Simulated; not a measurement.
```yaml
crystal:
  periodic: [false, false, false]
  atoms:
    - {symbol: C, position_ang: [-0.325114, 0.387044, -2.761032]}
    - {symbol: S, position_ang: [0.762573, 1.617279, -2.009347]}
    - {symbol: H, position_ang: [0.077369, -0.619789, -2.656365]}
    - {symbol: H, position_ang: [-0.374095, 0.632630, -3.821871]}
    - {symbol: H, position_ang: [-1.331390, 0.436534, -2.346758]}
    - {symbol: H, position_ang: [0.692842, 1.155116, -0.751588]}
basis:
  gaussian: {orbitals: "def2-TZVPPD.json"}
hamiltonian: {xc: {name: B3LYP}, dispersion: d4}
```

What structure does this define?

Formula CH4S. This geometry has Cs symmetry. Coordination: 1 C tetrahedral; 1 S bent.

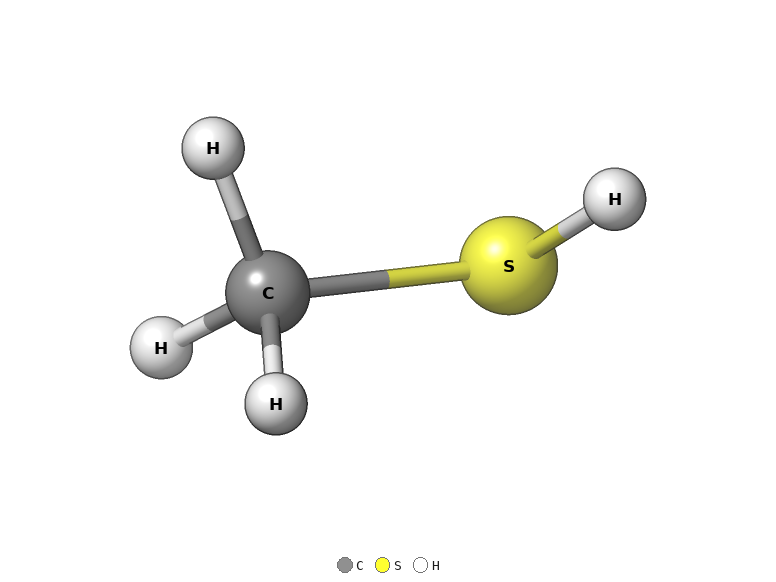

Source: calculation with the program.

Cost: the B3LYP-D4/def2-TZVPPD run behind this (6 atoms in its input) took 1.7 s on one NVIDIA H100 GPU, with 4 threads (processor not recorded). The GPU was shared with other jobs. The program was a development build.
